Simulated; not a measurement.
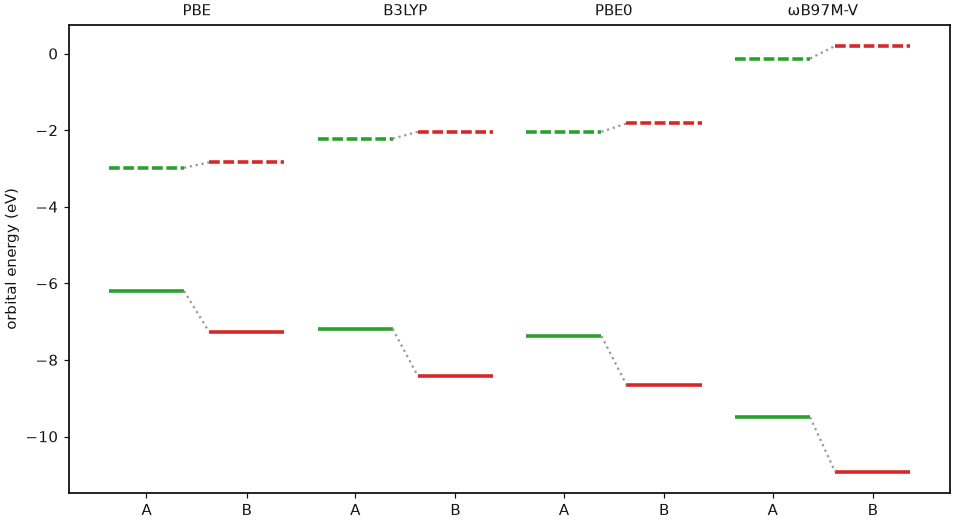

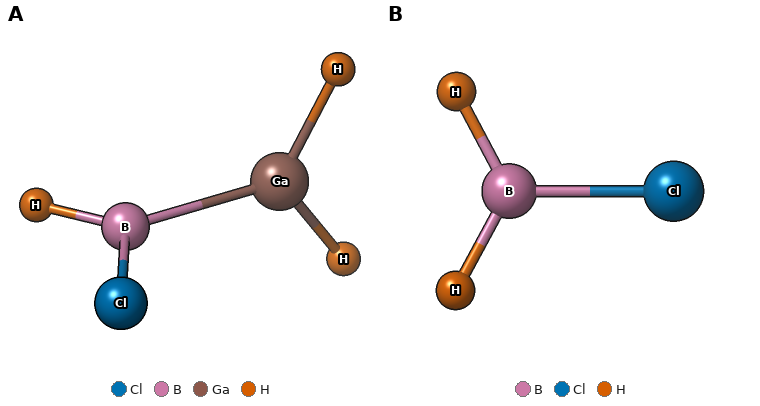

One change: A, GaBH₃Cl (SMILES Cl[BH][GaH2]), becomes B, BH₂Cl (SMILES BCl). GaH₂ on B is replaced by H. HOMO (solid) and LUMO (dashed) computed in def2-TZVPP at PBE0-D4/def2-TZVP geometries, both minima by their frequencies, gas phase. Empty levels above zero depend strongly on the basis.

### What does the change do to HOMO and LUMO?

PBE: the HOMO falls by 1.07 eV, the LUMO rises by 0.14 eV, and the separation goes from 3.22 to 4.43 eV. B3LYP: the HOMO falls by 1.23 eV, the LUMO rises by 0.18 eV, and the separation goes from 4.97 to 6.38 eV. PBE0: the HOMO falls by 1.27 eV, the LUMO rises by 0.22 eV, and the separation goes from 5.34 to 6.83 eV. ωB97M-V: the HOMO falls by 1.42 eV, the LUMO rises by 0.33 eV, and the separation goes from 9.37 to 11.13 eV.

### Do the functionals agree on the effect?

They agree on the direction for both levels; the HOMO shift lies between −1.42 and −1.07 eV and the LUMO shift between 0.14 and 0.33 eV, while the separations themselves differ by up to 6.7 eV between functionals.
